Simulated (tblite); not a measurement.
Run report: CH5Cl2GeN, energy and gradient calculation

System: CH5Cl2GeN, multiplicity 3, SMILES [CH3][Ge]([NH2])([Cl])[Cl].
Method: GFN2-xTB, R-SCC (tblite 0.8.0).

The geometry is that of the parent species in another charge or spin state. The geometry comes from this level: PBE0-D4/def2-TZVP.

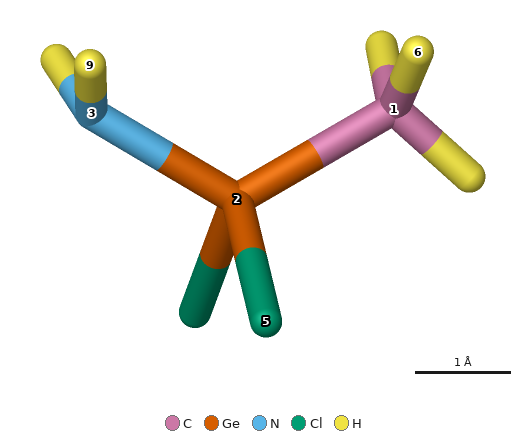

The input geometry (stick view, seen at a tilt; atoms are numbered from 1 in the order of the input). Sticks mark near contacts. Bond lengths as drawn: Cl–Ge 2.15 Å, C–Ge 1.94 Å, C–H 1.09 Å, Ge–N 1.81 Å and H–N 1.01 Å.

### Input file (job.py)
```python
import json
import numpy as np
from ase.io import read
from tblite.ase import TBLite
from ase.units import Hartree
from ase.units import Debye

atoms = read("molecule.xyz")
start = atoms.get_positions()

atoms.calc = TBLite(
    method="GFN2-xTB",
    charge=0,
    multiplicity=3,
    accuracy=0.1,
    verbosity=0,
)
print(f"Energy: {atoms.get_potential_energy() / Hartree:.6f} Eh")
print(f"Dipole: {np.linalg.norm(atoms.get_dipole_moment()) / Debye:.4f} D")
print("Charges:", np.round(atoms.get_charges(), 4))
print("Forces (eV/angstrom):")
for a, F in zip(atoms, atoms.get_forces()):
    print(f"{a.symbol:<2} {F[0]:11.6f} {F[1]:11.6f} {F[2]:11.6f}")
json.dump(dict(energy=atoms.get_potential_energy(), forces=atoms.get_forces().tolist(), dipole=atoms.get_dipole_moment().tolist(), charges=atoms.get_charges().tolist(),
               symbols=atoms.get_chemical_symbols(), start=start.tolist(), final=atoms.positions.tolist()), open("results.json", "w"))
```

### File molecule.xyz
```
10

C     -1.394900     0.042600     0.497300
Ge     0.217000     0.100200    -0.571900
N      1.829300    -0.254100     0.177500
Cl     0.006900    -1.327300    -2.162500
Cl     0.398000     2.076900    -1.391600
H     -1.321100     0.772000     1.304700
H     -2.252900     0.281400    -0.130500
H     -1.517700    -0.957000     0.915500
H      2.153100     0.414000     0.861400
H      1.965600    -1.199700     0.503200
```

Run on 1 thread of Intel Xeon @ 2.50GHz (Skylake/Cascade Lake), 189 GiB of memory available, shared host.

Command:
```bash
python job.py
```

### What the program printed
```
Energy: -18.512860 Eh
Dipole: 5.9581 D
Charges: [-0.1512  0.3219 -0.3683 -0.1696 -0.1698  0.0579  0.0683  0.0579  0.1765
  0.1764]
Forces (eV/angstrom):
C    -3.804863   -0.271729    3.129614
Ge    0.815353    0.366895   -2.032992
N     2.283380   -0.720390    2.043865
Cl   -0.574533   -3.169595   -2.555438
Cl    0.249443    3.996665   -0.932935
H    -0.049497   -0.090751   -0.072048
H     0.192946   -0.028548    0.030875
H    -0.025879    0.118247   -0.022902
H     0.464350   -0.029827    0.220781
H     0.449301   -0.170966    0.191180
```

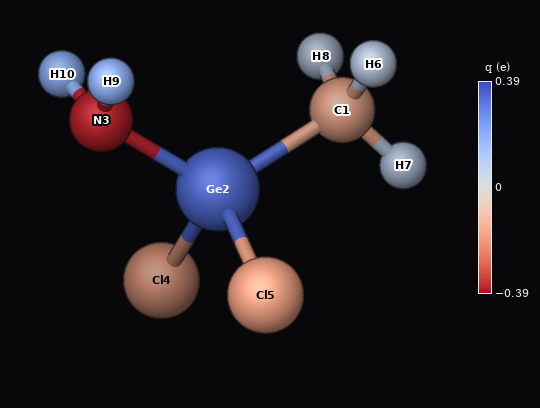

Mulliken charges, as the colour of each atom (ball-and-stick view, seen at a tilt; atoms are numbered from 1 in the order of the input). By element: C −0.15, Ge +0.32, N −0.37, Cl −0.17 and H +0.06 to +0.18 e.

### Key numbers

| quantity | value |
| --- | --- |
| outcome | converged |
| total energy | −18.512860 hartree |
| largest force | 4.934 eV/Å |
| dipole moment | 5.96 D |
| wall time | 1.7 s |
| peak memory | 0.087 GiB |

### Remarks

The record of the run, not the program, notes: no spin polarisation.
